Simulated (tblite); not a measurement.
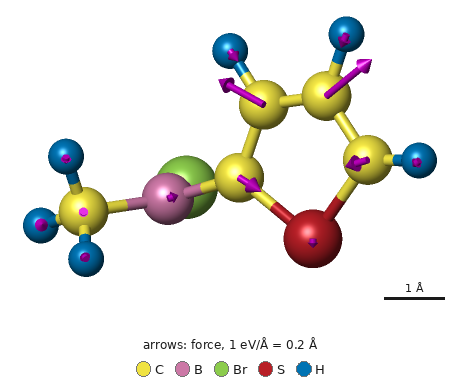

Starting geometry of C$_{5}$H$_{6}$BBrS with the computed forces as purple arrows. A ball-and-stick model, seen at a tilt.

Theory: GFN2-xTB geometry optimisation, gas phase (tblite). 

### Is this structure relaxed? If not, where do the atoms go?

It isn't relaxed: the largest force vector, on a C atom, is 5.91 eV/Å. The final displacements have little in common with the starting forces (cosine between the two patterns 0.07). Over 100 geometry steps the energy falls by 138.5 kJ/mol. The largest move after the best rigid fit is that of the Br atom, 1.80 Å. By element the largest moves are Br 1.80 Å, S 1.28 Å, H 1.26 Å, C 0.61 Å, B 0.60 Å. Near-neighbour distances that change, for instance: B–Br 1.994 → 1.892 Å, C–S 1.842 → 1.751 Å, C–S 1.787 → 1.708 Å, C–C 1.330 → 1.402 Å. Bond angles that change, for instance: C–C–S 100.0° → 112.4°, S–C–H 131.7° → 119.5°, B–C–S 133.0° → 121.7°. Among other motions, torsion angles change about B–C by about 85°, B–C by about 35°. Cost: 3.1 s on 1 thread of Intel(R) Xeon(R) Processor @ 2.50GHz (shared host).
